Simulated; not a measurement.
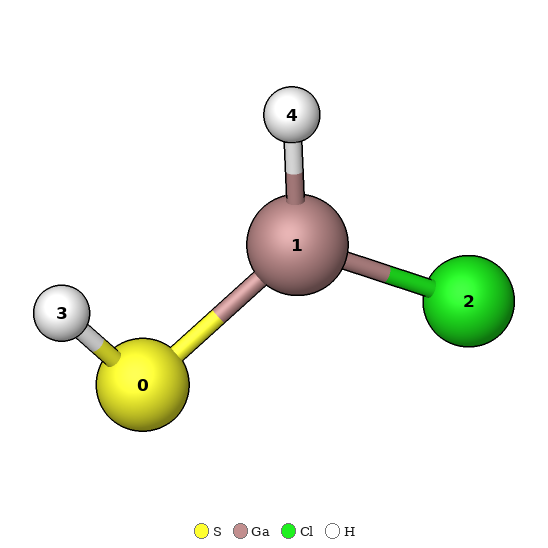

The structure as it stands in the input. Atoms are numbered from 0, in the order of the input.

Input file:

```yaml
crystal:
  periodic: [false, false, false]
  atoms:
    - {symbol: S, position_ang: [-1.582244, -0.404850, -0.274952]}
    - {symbol: Ga, position_ang: [0.535532, -0.033673, 0.117337]}
    - {symbol: Cl, position_ang: [1.645812, -1.796461, 0.601374]}
    - {symbol: H, position_ang: [-1.845914, 0.891358, -0.514702]}
    - {symbol: H, position_ang: [1.246814, 1.343626, 0.070944]}
basis:
  gaussian: {orbitals: "6-31G*"}
hamiltonian: {xc: {name: BLYP}, dispersion: d3bjatm}
md: {timestep: 1 fs, n_steps: 20, ensemble: nvt_langevin, temperature: 1000, initial_velocities: maxwell_boltzmann, friction: 0.01, seed: 378}
```

It was started with:

```sh
dft run in.yaml --threads 2 --pin off --events-out ev --progress --plain --max-ram 32768MiB --backend cpu
```

Result (its end):

```
mean field -75763.78272023 eV, -2784.2676604320 hartree, gradient 1.5e-5 eV, S^2 0.000000; 1 other end points of the search recorded, 0 dependent functions left out
the calculation of the forces begins
reference -75763.78305852 eV, -2784.2676728640 hartree; 33, 33 occupied and 44, 44 virtual orbitals, 921 factors
md step    20: t =    20.00 fs  T =   490.7 K  F+E_penalty+E_count = -75764.02083011 eV  E_kin = 0.317112 eV  (27 SCF iters, 3 dispersion substeps)
Total energy: -75764.02116841 eV, -2784.2764232409 hartree
Atom 0 at    -1.624888    -0.374388    -0.385621 Å, force    -0.281700     1.116073     0.323367 eV/Å
Atom 1 at     0.505818     0.020722     0.115160 Å, force     1.373284    -1.274818     0.001647 eV/Å
Atom 2 at     1.764546    -1.901193     0.736511 Å, force    -0.953692     1.200198    -0.346419 eV/Å
Atom 3 at    -1.952195     1.003850    -0.278920 Å, force     0.235025    -1.055817    -0.197909 eV/Å
Atom 4 at     1.533423     1.180786    -0.235882 Å, force    -0.372916     0.014363     0.219314 eV/Å
Dipole moment:    -0.349035     0.711777    -0.104124 e Å
```

Self-consistency was reached.

The calculation behind this (5 atoms in its input) needed 30 s of wall time on 2 threads (processor not recorded). The program was a development build.
